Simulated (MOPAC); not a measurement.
**Run report: C2H6F2OSi (charge +1), single-point calculation**

C2H6F2OSi, charge +1, multiplicity 2, computed with PM3, unrestricted (MOPAC 23.2.5).

The geometry was optimised with PM3.

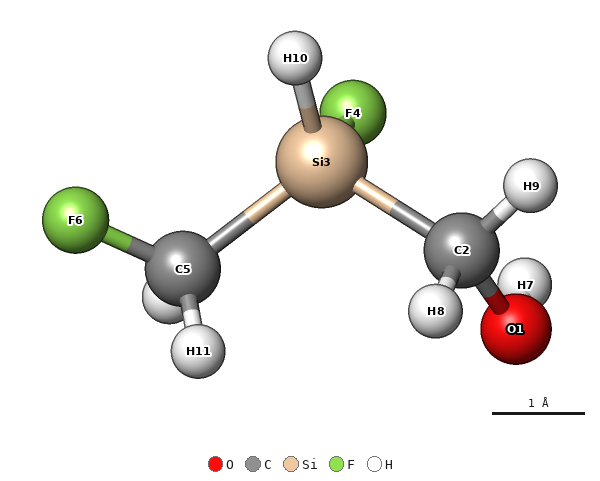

*The input geometry (ball-and-stick view, seen at a tilt; atoms are numbered from 1 in the order of the input).*

### Key numbers

```tsv
quantity	value
outcome	converged
total energy	−57.653663 hartree
dispersion energy	0.000000 hartree
heat of formation	35.21 kcal/mol
basis functions	30
⟨S²⟩	0.755
hardware	1 thread of Intel Xeon @ 2.50GHz (Skylake/Cascade Lake), 128 GiB of memory available, shared host
peak memory	0.097 GiB
```

MOPAC's energies along a path are heats of formation.

### Input file (mol.mop)
```
PM3 DOUBLET 1SCF DISP CHARGE=1 AUX(PRECISION=6) THREADS=1


O      0.211020 +1    -2.295743 +1     0.351236 +1
C      0.790801 +1    -1.119081 +1     0.824082 +1
Si     0.504766 +1     0.443489 +1    -0.253140 +1
F      0.718405 +1     0.018388 +1    -1.778730 +1
C     -1.305209 +1     1.064709 +1    -0.061113 +1
F     -1.444688 +1     2.409856 +1     0.025326 +1
H      0.423768 +1    -2.357869 +1    -0.572379 +1
H      0.333391 +1    -0.984368 +1     1.815893 +1
H      1.873420 +1    -1.273100 +1     0.972001 +1
H      1.473746 +1     1.514860 +1     0.152566 +1
H     -1.751793 +1     0.643797 +1     0.850636 +1
H     -1.909592 +1     0.740193 +1    -0.919378 +1
```

Launch command:
```bash
mopac mol.mop
```

### Output
```
MOPAC v23.2.5
PM3 CALCULATION RESULTS

 *  PM3        - The PM3 Hamiltonian to be used
 *  DOUBLET    - SPIN STATE DEFINED AS A DOUBLET
 *
 *
 *
 *                 CHARGE ON SYSTEM = +1
 *
 *
 *
 *  1SCF       - DO 1 SCF AND THEN STOP
 *  THREADS=1  - MULTI-THREADING NOT USED
 *  AUX        - OUTPUT AUXILIARY INFORMATION
 *  DISP       - PRINT DISPERSION AND HYDROGEN BOND ENERGIES
PM3 DOUBLET 1SCF DISP CHARGE=1 AUX(PRECISION=6) THREADS=1

   ATOM   CHEMICAL          X               Y               Z
  NUMBER   SYMBOL      (ANGSTROMS)     (ANGSTROMS)     (ANGSTROMS)

     1       O          0.21102000  *  -2.29574300  *   0.35123600  *
     2       C          0.79080100  *  -1.11908100  *   0.82408200  *
     3      Si          0.50476600  *   0.44348900  *  -0.25314000  *
     4       F          0.71840500  *   0.01838800  *  -1.77873000  *
     5       C         -1.30520900  *   1.06470900  *  -0.06111300  *
     6       F         -1.44468800  *   2.40985600  *   0.02532600  *
     7       H          0.42376800  *  -2.35786900  *  -0.57237900  *
     8       H          0.33339100  *  -0.98436800  *   1.81589300  *
     9       H          1.87342000  *  -1.27310000  *   0.97200100  *
    10       H          1.47374600  *   1.51486000  *   0.15256600  *
    11       H         -1.75179300  *   0.64379700  *   0.85063600  *
    12       H         -1.90959200  *   0.74019300  *  -0.91937800  *

          CARTESIAN COORDINATES

    NO.       ATOM           X           Y           Z

     1         O          0.2110     -2.2957      0.3512
     2         C          0.7908     -1.1191      0.8241
     3        Si          0.5048      0.4435     -0.2531
     4         F          0.7184      0.0184     -1.7787
     5         C         -1.3052      1.0647     -0.0611
     6         F         -1.4447      2.4099      0.0253
     7         H          0.4238     -2.3579     -0.5724
     8         H          0.3334     -0.9844      1.8159
     9         H          1.8734     -1.2731      0.9720
    10         H          1.4737      1.5149      0.1526
    11         H         -1.7518      0.6438      0.8506
    12         H         -1.9096      0.7402     -0.9194

           Empirical Formula: C2 H6 O Si F2  =    12 atoms

      MOLECULAR POINT GROUP   :   C1

 DOUBLET STATE CALCULATION

          UHF CALCULATION, NO. OF ALPHA ELECTRONS =   19
                           NO. OF BETA  ELECTRONS =   18

 -------------------------------------------------------------------------------
 PM3 DOUBLET 1SCF DISP CHARGE=1 AUX(PRECISION=6) THREADS=1

     1SCF WAS SPECIFIED, SO BFGS WAS NOT USED
     SCF FIELD WAS ACHIEVED

                              PM3 CALCULATION

          FINAL HEAT OF FORMATION =         35.20914 KCAL/MOL =     147.31504 KJ/MOL

          TOTAL ENERGY            =     -36178.21952 KCAL/MOL = ELECTRONIC ENERGY + CORE-CORE REPULSION
          ENERGY OF ATOMS         =      36213.42866 KCAL/MOL
                              SUM =         35.20914 KCAL/MOL
          DISPERSION ENERGY       =          0.00000 KCAL/MOL
                              SUM =         35.20914 KCAL/MOL = FINAL HEAT OF FORMATION

          TOTAL ENERGY            =      -1568.83608 EV
          ELECTRONIC ENERGY       =      -4579.34512 EV
          CORE-CORE REPULSION     =       3010.50903 EV
          COSMO AREA              =        134.82 SQUARE ANGSTROMS
          COSMO VOLUME            =        126.55 CUBIC ANGSTROMS

          IONIZATION POTENTIAL    =         15.042217 EV
          ALPHA SOMO LUMO (EV)    =        -15.189 -5.944
          BETA  SOMO LUMO (EV)    =        -15.042 -9.411
          NO. OF ALPHA ELECTRONS  =         19
          NO. OF BETA  ELECTRONS  =         18
          MOLECULAR WEIGHT        =        112.1511         POINT GROUP:  C1

          MOLECULAR DIMENSIONS (Angstroms)

            Atom       Atom       Distance
            H     7    F     6     5.15554
            F     4    H     8     3.73328
            H    12    H    10     3.58563

          SCF CALCULATIONS        =          1

          WALL-CLOCK TIME         =      0.012 SECONDS
          COMPUTATION TIME        =      0.015 SECONDS

   ATOM   CHEMICAL          X               Y               Z
  NUMBER   SYMBOL      (ANGSTROMS)     (ANGSTROMS)     (ANGSTROMS)

     1       O          0.21102000  *  -2.29574300  *   0.35123600  *
     2       C          0.79080100  *  -1.11908100  *   0.82408200  *
     3      Si          0.50476600  *   0.44348900  *  -0.25314000  *
     4       F          0.71840500  *   0.01838800  *  -1.77873000  *
     5       C         -1.30520900  *   1.06470900  *  -0.06111300  *
     6       F         -1.44468800  *   2.40985600  *   0.02532600  *
     7       H          0.42376800  *  -2.35786900  *  -0.57237900  *
     8       H          0.33339100  *  -0.98436800  *   1.81589300  *
     9       H          1.87342000  *  -1.27310000  *   0.97200100  *
    10       H          1.47374600  *   1.51486000  *   0.15256600  *
    11       H         -1.75179300  *   0.64379700  *   0.85063600  *
    12       H         -1.90959200  *   0.74019300  *  -0.91937800  *

                             CARTESIAN COORDINATES

   1    O        0.211020000    -2.295743000     0.351236000
   2    C        0.790801000    -1.119081000     0.824082000
   3   Si        0.504766000     0.443489000    -0.253140000
   4    F        0.718405000     0.018388000    -1.778730000
   5    C       -1.305209000     1.064709000    -0.061113000
   6    F       -1.444688000     2.409856000     0.025326000
   7    H        0.423768000    -2.357869000    -0.572379000
   8    H        0.333391000    -0.984368000     1.815893000
   9    H        1.873420000    -1.273100000     0.972001000
  10    H        1.473746000     1.514860000     0.152566000
  11    H       -1.751793000     0.643797000     0.850636000
  12    H       -1.909592000     0.740193000    -0.919378000

           Empirical Formula: C2 H6 O Si F2  =    12 atoms

      MOLECULAR POINT GROUP   :   C1

          ALPHA EIGENVALUES
 -45.29799 -34.97339 -32.77849 -26.68283 -24.96988 -24.15589 -23.05599 -22.69261
 -21.84923 -21.66302 -21.30606 -21.11816 -20.82290 -20.35540 -18.90426 -18.09567
 -16.72978 -16.62842 -15.18851  -5.94379  -4.09118  -3.76297  -3.36974  -2.93019
  -2.65770  -2.17019  -1.81480  -0.51347  -0.28048  -0.00259

           BETA EIGENVALUES
 -45.04430 -34.88986 -32.17671 -26.62168 -24.70936 -24.04625 -22.72743 -21.78430
 -21.70178 -21.55801 -21.17504 -20.87802 -20.51762 -20.10363 -18.34454 -17.02595
 -16.60406 -15.04222  -9.41083  -5.38831  -3.90086  -3.54478  -3.22835  -2.72253
  -2.42136  -2.03514  -1.54533  -0.49316  -0.24752   0.04619

              NET ATOMIC CHARGES AND DIPOLE CONTRIBUTIONS

  ATOM NO.   TYPE          CHARGE      No. of ELECS.   s-Pop       p-Pop
    1          O           0.014758        5.9852     1.79958     4.18567
    2          C          -0.139650        4.1396     1.23225     2.90740
    3         Si           1.018068        2.9819     0.94992     2.03201
    4          F          -0.255576        7.2556     1.60272     5.65286
    5          C          -0.132665        4.1327     1.18470     2.94796
    6          F          -0.097611        7.0976     1.77303     5.32458
    7          H           0.246772        0.7532     0.75323
    8          H           0.120665        0.8793     0.87934
    9          H           0.174619        0.8254     0.82538
   10          H          -0.094876        1.0949     1.09488
   11          H           0.060853        0.9391     0.93915
   12          H           0.084644        0.9154     0.91536
 DIPOLE           X         Y         Z       TOTAL
 POINT-CHG.     2.971    -4.543     2.438     5.951
 HYBRID         0.268    -1.024    -0.038     1.059
 SUM            3.239    -5.567     2.400     6.873

          ATOMIC ORBITAL ELECTRON POPULATIONS

     Atom    s        px        py        pz
    1  O   1.79958   1.59041   1.28634   1.30892
    2  C   1.23225   0.98701   0.86714   1.05326
    3 Si   0.94992   0.80667   0.61699   0.60836
    4  F   1.60272   1.96221   1.92182   1.76883
    5  C   1.18470   1.02901   0.87311   1.04584
    6  F   1.77303   1.95961   1.37846   1.98651
    7  H   0.75323
    8  H   0.87934
    9  H   0.82538
   10  H   1.09488
   11  H   0.93915
   12  H   0.91536

                    (SZ)    =    0.500000
                    (S**2)  =    0.754605

          ATOMIC ORBITAL SPIN POPULATIONS

    Atom   Total    s     px     py     pz
         Atomic
    1  O  0.4412  0.001  0.203  0.176  0.061
    2  C  0.3289  0.023  0.047  0.149  0.110
    3 Si  0.0569 -0.016 -0.005  0.069  0.009
    4  F  0.0170 -0.001 -0.000  0.014  0.004
    5  C  0.0529  0.006  0.040  0.003  0.004
    6  F  0.0120  0.001  0.012 -0.001  0.000
    7  H -0.0052 -0.005
    8  H -0.0179 -0.018
    9  H  0.1050  0.105
   10  H  0.0093  0.009
   11  H -0.0046 -0.005
   12  H  0.0045  0.005

 *                    *
 * JOB ENDED NORMALLY *
 *                    *

 TOTAL JOB TIME:             0.02 SECONDS

 == MOPAC DONE ==
```
